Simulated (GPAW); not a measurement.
BAs (honeycomb bilayer), treated twice.

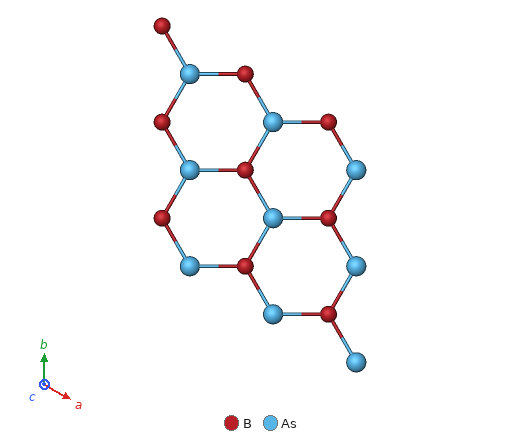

The structure (boron red, arsenic blue). 3×3×1 cells are drawn.

The cell holds 4 atoms: 2 B and 2 As. Its edges and angles: a = 3.345 Å, b = 3.345 Å, c = 14.600 Å, α = 90.0°, β = 90.0°, γ = 120.0°. It derives from BAs. Vacuum lies along c.

```xyz
4
Lattice="3.3453 0.0000 0.0000 -1.6727 2.8972 0.0000 0.0000 0.0000 14.6000" Properties=species:S:1:pos:R:3
B     0.0000    1.9314    5.1639
As    1.6727    0.9657    5.1716
B     0.0000    1.9314    9.4361
As    1.6727    0.9657    9.4284
```

The structure was relaxed with LDA. The runs that relaxed it are not among those shown.

The first (GPAW, one-shot HSE06 on LDA, PAW, 12×12×1 mesh, static) moved the gap on the mesh from 0.17 eV to 0.46 eV.

What gap does the second give (GPAW, G0W0 on LDA, extrapolated in the cutoff, PAW, 12×12×1 mesh, screening to 80 eV, full frequency, Hilbert transform)?

0.59 eV, that is +0.13 eV from the first. The hybrid holds a fixed share of exchange, while G0W0 computes the screening of this system.

These stock PAW sets were not made for GW; the filled d or f shell of As lies in the frozen core, which bears on start and correction.

In the G0W0, extrapolated in the cutoff run levels were corrected at 2 k points alone, so a gap called «on the mesh» is the least over those, and an edge elsewhere would be missed.

Measured cost of this study's runs, whether or not they are used above (GPAW, BAs, 4 atoms, k-mesh 12×12×1, cutoff 600 eV), all on 8 MPI ranks of Arm Neoverse V1, shared host:

| run | level | bands | screening cutoff | frequencies | wall time |
| --- | --- | --- | --- | --- | --- |
| SCF | LDA | – | – | – | 24 s |
| states at fixed density | LDA | 239 | – | – | 3.4 min |
| hybrid levels | HSE06 on LDA | – | – | – | 8.2 s |
| G0W0 | LDA | – | 80 eV | full frequency | 21 min |

Each time is that of one step. Some steps read the files of earlier runs, which need not all be listed here.

[Paths, hosts, dates, memory and timing lines, banners, echoed tables and standing remarks are left out of the program output.]

[Logs are printed without paths, hosts, clocks, repeated set-up lines and the standing remarks that a program may print on its own settings, such as how far it seeks lower states.]

[Runs of the session that timed out or met a known fault of the program may be left out.]

[Hosts, paths, dates, database ids (printed as entryN), source tags and the programs' standing remarks are cut or masked in the printed files.]
